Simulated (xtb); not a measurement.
Geometry relaxation, with input and output: Al3N3H3F3 (part 1 of 4)

Al3N3H3F3 ((FAlNH)3 ring), computed with GFN2-xTB (xtb 6.7.1 later snapshot).

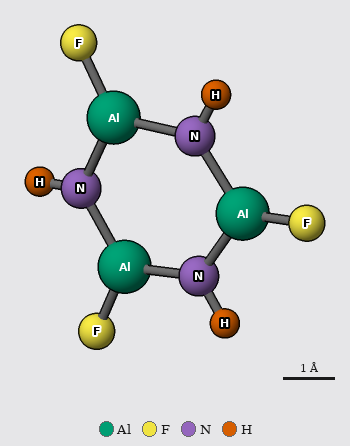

Figure 1. The starting structure (ball-and-stick view, seen at a tilt). Sticks mark near contacts. Bond lengths as drawn: Al–F 1.55 to 1.63 Å, Al–N 1.77 to 1.88 Å and H–N 0.93 to 1.06 Å.

Key numbers

- outcome: converged
- electrons treated: 48
- total energy: −28.125974 hartree
- dispersion energy: −0.008560 hartree
- basis functions: 57
- HOMO: −11.17 eV
- LUMO: −7.93 eV
- zero-point energy: 0.050926 hartree
- dipole moment: 0.01 D
- wavenumbers, lowest and highest: 56 and 3319 cm⁻¹
- hardware: 1 thread of Arm Neoverse V1, 24 GiB of memory available, shared host
- wall time: 0.86 s
- peak memory: 0.074 GiB

Remarks

Settings noted for this run: method = gfn2-xtb; task = optfreq; opt_level = normal; x = {}; partner = base.

Input file (geom.xyz)
```
12
Al3F3H3N3
Al    -0.193400    -1.654180    -0.833810
F     -0.505330    -2.995030    -1.644860
N      1.435510    -1.057470    -0.485110
Al     1.724000     0.563250     0.359870
F      3.210720     1.004390     0.849460
N      0.164720     1.509840     0.795050
Al    -1.523920     0.997400     0.482650
F     -2.712260     1.928510     0.818500
N     -1.550380    -0.542240    -0.433210
H      2.189640    -1.540500    -0.748510
H      0.324810     2.351680     1.371910
H     -2.547260    -0.805840    -0.691920
```

Launched with:
```bash
xtb geom.xyz --gfn 2 --ohess normal | tee geom.out
```

The program's output
```
* xtb version 6.7.1
   ID    Z sym.   atoms
    1   13 Al     1, 4, 7
    2    9 F      2, 5, 8
    3    7 N      3, 6, 9
    4    1 H      10-12

           -------------------------------------------------
          |                Calculation Setup                |
           -------------------------------------------------

          program call               : xtb geom.xyz --gfn 2 --ohess normal
          coordinate file            : geom.xyz
          omp threads                :                     1

molecular fragmentation (1/2 indicates fragments):
111111122112
# atoms in fragment 1/2:     9     3
 fragment masses (1/2) :      148.97       34.01
CMA distance (Bohr)    :   5.585
constraining FC (au)   :  0.0500

           -------------------------------------------------
          |                 G F N 2 - x T B                 |
           -------------------------------------------------

      * Hamiltonian:
        H0-scaling (s, p, d)           1.850000    2.230000    2.230000
        zeta-weighting                 0.500000
      * Dispersion:
        s8                             2.700000
        a1                             0.520000
        a2                             5.000000
        s9                             5.000000
      * Repulsion:
        kExp                           1.500000    1.000000
        rExp                           1.000000
      * Coulomb:
        alpha                          2.000000
        third order                    shell-resolved
        anisotropic                    true
        a3                             3.000000
        a5                             4.000000
        cn-shift                       1.200000
        cn-exp                         4.000000
        max-rad                        5.000000

          ...................................................
          :                      SETUP                      :
          :.................................................:
          :  # basis functions                  57          :
          :  # atomic orbitals                  54          :
          :  # shells                           24          :
          :  # electrons                        48          :
          :  max. iterations                   250          :
          :  Hamiltonian                  GFN2-xTB          :
          :  restarted?                      false          :
          :  GBSA solvation                  false          :
          :  PC potential                    false          :
          :  electronic temp.          300.0000000     K    :
          :  accuracy                    1.0000000          :
          :  -> integral cutoff          0.2500000E+02      :
          :  -> integral neglect         0.1000000E-07      :
          :  -> SCF convergence          0.1000000E-05 Eh   :
          :  -> wf. convergence          0.1000000E-03 e    :
          :  Broyden damping             0.4000000          :
          :  net charge                          0          :
          :  unpaired electrons                  0          :
          ...................................................

 iter      E             dE          RMSdq      gap      omega  full diag
   1    -28.2238151 -0.282238E+02  0.196E+01    3.59       0.0  T
   2    -28.2850672 -0.612521E-01  0.970E+00    3.40       1.0  T
   3    -28.2837925  0.127467E-02  0.305E+00    2.68       1.0  T
   4    -28.3069383 -0.231458E-01  0.111E+00    2.95       1.0  T
   5    -28.3073683 -0.429959E-03  0.488E-01    3.11       1.0  T
   6    -28.3079120 -0.543722E-03  0.210E-01    3.03       1.0  T
   7    -28.3079379 -0.259352E-04  0.728E-02    3.04       1.0  T
   8    -28.3079445 -0.656197E-05  0.474E-02    3.04       1.0  T
   9    -28.3079460 -0.153829E-05  0.135E-02    3.04       2.1  T
  10    -28.3079462 -0.175592E-06  0.438E-03    3.04       6.6  T
  11    -28.3079463 -0.319569E-07  0.151E-03    3.04      19.2  T
  12    -28.3079463 -0.532062E-09  0.828E-04    3.04      34.9  T
  13    -28.3079463 -0.178566E-09  0.412E-04    3.04      70.1  T

   *** convergence criteria satisfied after 13 iterations ***

         #    Occupation            Energy/Eh            Energy/eV
      -------------------------------------------------------------
         1        2.0000           -0.8142791             -22.1577
       ...           ...                  ...                  ...
        18        2.0000           -0.4753635             -12.9353
        19        2.0000           -0.4474814             -12.1766
        20        2.0000           -0.4439545             -12.0806
        21        2.0000           -0.4099199             -11.1545
        22        2.0000           -0.4086992             -11.1213
        23        2.0000           -0.4025318             -10.9534
        24        2.0000           -0.3994469             -10.8695 (HOMO)
        25                         -0.2875995              -7.8260 (LUMO)
        26                         -0.2393079              -6.5119
        27                         -0.2299408              -6.2570
        28                         -0.1398563              -3.8057
        29                         -0.1264042              -3.4396
       ...                                ...                  ...
        54                          1.3548231              36.8666
      -------------------------------------------------------------
                  HL-Gap            0.1118474 Eh            3.0435 eV
             Fermi-level           -0.3435232 Eh           -9.3477 eV

 SCC (total)                   0 d,  0 h,  0 min,  0.013 sec
 SCC setup                      ...        0 min,  0.000 sec (  0.616%)
 Dispersion                     ...        0 min,  0.000 sec (  1.521%)
 classical contributions        ...        0 min,  0.000 sec (  0.072%)
 integral evaluation            ...        0 min,  0.002 sec ( 13.574%)
 iterations                     ...        0 min,  0.008 sec ( 57.511%)
 molecular gradient             ...        0 min,  0.003 sec ( 25.605%)
 printout                       ...        0 min,  0.000 sec (  1.000%)

         :::::::::::::::::::::::::::::::::::::::::::::::::::::
         ::                     SUMMARY                     ::
         :::::::::::::::::::::::::::::::::::::::::::::::::::::
         :: total energy             -28.102908713977 Eh    ::
         :: gradient norm              0.182163286565 Eh/a0 ::
         :: HOMO-LUMO gap              3.043522015242 eV    ::
         ::.................................................::
         :: SCC energy               -28.307932109195 Eh    ::
         :: -> isotropic ES            0.156493011177 Eh    ::
         :: -> anisotropic ES          0.011396959396 Eh    ::
         :: -> anisotropic XC         -0.004820397127 Eh    ::
         :: -> dispersion             -0.008611607962 Eh    ::
         :: repulsion energy           0.205023395218 Eh    ::
         :: add. restraining           0.000000000000 Eh    ::
         :: total charge              -0.000000000000 e     ::
         :::::::::::::::::::::::::::::::::::::::::::::::::::::

      -----------------------------------------------------------
     |                   =====================                   |
     |                        A N C O P T                        |
     |                   =====================                   |
     |               Approximate Normal Coordinate               |
     |                Rational Function Optimizer                |
      -----------------------------------------------------------

          ...................................................
          :                      SETUP                      :
          :.................................................:
          :   optimization level            normal          :
          :   max. optcycles                   200          :
          :   ANC micro-cycles                  20          :
          :   degrees of freedom                30          :
          :.................................................:
          :   RF solver                   davidson          :
          :   write xtbopt.log                true          :
          :   linear?                        false          :
          :   energy convergence         0.5000000E-05 Eh   :
          :   grad. convergence          0.1000000E-02 Eh/α :
          :   maximum RF displ.          1.0000000          :
          :   Hlow (freq-cutoff)         0.1000000E-01      :
          :   Hmax (freq-cutoff)         5.0000000          :
          :   S6 in model hess.         20.0000000          :
          ...................................................

generating ANC from exact Hessian ...
Using Lindh-Hessian (1995)
 Shifting diagonal of input Hessian by    8.5114363854027590E-003
 Lowest  eigenvalues of input Hessian
    0.000000    0.000000    0.000000    0.000000    0.000000    0.000000
    0.010000    0.011104    0.011275    0.021966    0.031066    0.033802
    0.046015    0.047535    0.058297    0.067076    0.074497    0.077938
 Highest eigenvalues
    1.255942    1.315967    1.585837    1.638009    1.876434    2.134938

........................................................................
.............................. CYCLE    1 ..............................
........................................................................

 iter      E             dE          RMSdq      gap      omega  full diag
   1    -28.3079463 -0.283079E+02  0.198E-04    3.04       0.0  T
   2    -28.3079463 -0.957492E-10  0.997E-05    3.04     289.5  T
   3    -28.3079463 -0.229008E-10  0.597E-05    3.04     483.9  T
     SCC iter.                  ...        0 min,  0.002 sec
     gradient                   ...        0 min,  0.003 sec
 * total energy  :   -28.1029087 Eh     change       -0.3846736E-09 Eh
   gradient norm :     0.1821634 Eh/α   predicted     0.0000000E+00 (-100.00%)
   displ. norm   :     0.2558243 α      lambda       -0.2664503E-01
   maximum displ.:     0.1409319 α      in ANC's #5, #22, #6, ...

........................................................................
.............................. CYCLE    2 ..............................
........................................................................

 iter      E             dE          RMSdq      gap      omega  full diag
   1    -28.3057818 -0.283058E+02  0.113E+00    3.10       0.0  T
   2    -28.3064507 -0.668906E-03  0.678E-01    3.15       1.0  T
   3    -28.3064784 -0.276676E-04  0.452E-01    3.17       1.0  T
   4    -28.3064532  0.251332E-04  0.224E-01    3.18       1.0  T
   5    -28.3065267 -0.734519E-04  0.424E-02    3.18       1.0  T
   6    -28.3065277 -0.101639E-05  0.178E-02    3.18       1.6  T
   7    -28.3065277 -0.459145E-07  0.620E-03    3.18       4.7  T
   8    -28.3065278 -0.400433E-07  0.390E-03    3.18       7.4  T
   9    -28.3065278 -0.119950E-07  0.132E-03    3.18      21.8  T
  10    -28.3065278 -0.198285E-08  0.350E-04    3.18      82.6  T
  11    -28.3065278 -0.408136E-10  0.908E-05    3.18     317.8  T
     SCC iter.                  ...        0 min,  0.006 sec
     gradient                   ...        0 min,  0.003 sec
 * total energy  :   -28.1206374 Eh     change       -0.1772872E-01 Eh
   gradient norm :     0.0736129 Eh/α   predicted    -0.1419442E-01 ( -19.94%)
   displ. norm   :     0.2168265 α      lambda       -0.7800950E-02
   maximum displ.:     0.1014939 α      in ANC's #3, #4, #13, ...

........................................................................
.............................. CYCLE    3 ..............................
........................................................................

 iter      E             dE          RMSdq      gap      omega  full diag
   1    -28.3051264 -0.283051E+02  0.100E+00    3.18       0.0  T
   2    -28.3054478 -0.321434E-03  0.654E-01    3.21       1.0  T
   3    -28.3054629 -0.150565E-04  0.323E-01    3.22       1.0  T
   4    -28.3054520  0.109423E-04  0.161E-01    3.24       1.0  T
   5    -28.3054783 -0.263562E-04  0.447E-02    3.24       1.0  T
   6    -28.3054792 -0.893382E-06  0.139E-02    3.23       2.1  T
   7    -28.3054792 -0.385597E-07  0.462E-03    3.23       6.2  T
   8    -28.3054793 -0.182873E-07  0.268E-03    3.23      10.8  T
   9    -28.3054793 -0.304273E-08  0.103E-03    3.23      28.0  T
  10    -28.3054793 -0.303853E-09  0.397E-04    3.23      72.6  T
  11    -28.3054793 -0.471161E-10  0.993E-05    3.23     290.6  T
     SCC iter.                  ...        0 min,  0.006 sec
     gradient                   ...        0 min,  0.003 sec
 * total energy  :   -28.1251223 Eh     change       -0.4484834E-02 Eh
   gradient norm :     0.0214019 Eh/α   predicted    -0.4083850E-02 (  -8.94%)
   displ. norm   :     0.1132966 α      lambda       -0.8507195E-03
   maximum displ.:     0.0665695 α      in ANC's #4, #2, #5, ...

........................................................................
.............................. CYCLE    4 ..............................
........................................................................

 iter      E             dE          RMSdq      gap      omega  full diag
   1    -28.3037443 -0.283037E+02  0.416E-01    3.22       0.0  T
   2    -28.3038290 -0.846600E-04  0.272E-01    3.24       1.0  T
   3    -28.3038322 -0.321188E-05  0.134E-01    3.24       1.0  T
   4    -28.3038304  0.176340E-05  0.783E-02    3.24       1.0  T
   5    -28.3038339 -0.352023E-05  0.195E-02    3.24       1.5  T
   6    -28.3038340 -0.834293E-07  0.835E-03    3.24       3.5  T
   7    -28.3038341 -0.221561E-07  0.207E-03    3.24      14.0  T
   8    -28.3038341 -0.113720E-08  0.121E-03    3.24      23.8  T
   9    -28.3038341 -0.714287E-09  0.325E-04    3.24      88.7  T
  10    -28.3038341 -0.168328E-10  0.118E-04    3.24     245.5  T
     SCC iter.                  ...        0 min,  0.006 sec
     gradient                   ...        0 min,  0.003 sec
 * total energy  :   -28.1256612 Eh     change       -0.5388922E-03 Eh
   gradient norm :     0.0115526 Eh/α   predicted    -0.4308204E-03 ( -20.05%)
   displ. norm   :     0.0786720 α      lambda       -0.3350368E-03
   maximum displ.:     0.0318186 α      in ANC's #5, #8, #2, ...

........................................................................
.............................. CYCLE    5 ..............................
........................................................................

 iter      E             dE          RMSdq      gap      omega  full diag
   1    -28.3023407 -0.283023E+02  0.302E-01    3.23       0.0  T
   2    -28.3023753 -0.346028E-04  0.223E-01    3.24       1.0  T
   3    -28.3023771 -0.176556E-05  0.110E-01    3.24       1.0  T
   4    -28.3023757  0.141874E-05  0.637E-02    3.24       1.0  T
   5    -28.3023782 -0.253294E-05  0.160E-02    3.24       1.8  T
   6    -28.3023783 -0.996679E-07  0.666E-03    3.24       4.3  T
   7    -28.3023783 -0.930755E-08  0.167E-03    3.24      17.3  T
   8    -28.3023783 -0.159658E-08  0.962E-04    3.24      30.0  T
   9    -28.3023783 -0.141934E-09  0.232E-04    3.24     124.5  T
     SCC iter.                  ...        0 min,  0.005 sec
     gradient                   ...        0 min,  0.003 sec
 * total energy  :   -28.1258543 Eh     change       -0.1931653E-03 Eh
   gradient norm :     0.0061133 Eh/α   predicted    -0.1685547E-03 ( -12.74%)
   displ. norm   :     0.0427314 α      lambda       -0.8381447E-04
   maximum displ.:     0.0194325 α      in ANC's #1, #3, #15, ...

........................................................................
.............................. CYCLE    6 ..............................
........................................................................

 iter      E             dE          RMSdq      gap      omega  full diag
   1    -28.3019120 -0.283019E+02  0.153E-01    3.24       0.0  T
   2    -28.3019142 -0.213530E-05  0.114E-01    3.24       1.0  T
   3    -28.3019141  0.360699E-07  0.347E-02    3.24       1.0  T
   4    -28.3019143 -0.182454E-06  0.165E-02    3.24       1.7  T
   5    -28.3019145 -0.136523E-06  0.641E-03    3.24       4.5  T
   6    -28.3019145 -0.932738E-08  0.350E-03    3.24       8.2  T
   7    -28.3019145 -0.251940E-08  0.865E-04    3.24      33.4  T
   8    -28.3019145 -0.724221E-10  0.417E-04    3.24      69.2  T
     SCC iter.                  ...        0 min,  0.005 sec
     gradient                   ...        0 min,  0.003 sec
 * total energy  :   -28.1259108 Eh     change       -0.5645630E-04 Eh
   gradient norm :     0.0025596 Eh/α   predicted    -0.4198255E-04 ( -25.64%)
   displ. norm   :     0.0472568 α      lambda       -0.4410731E-04
   maximum displ.:     0.0236584 α      in ANC's #1, #3, #4, ...
```
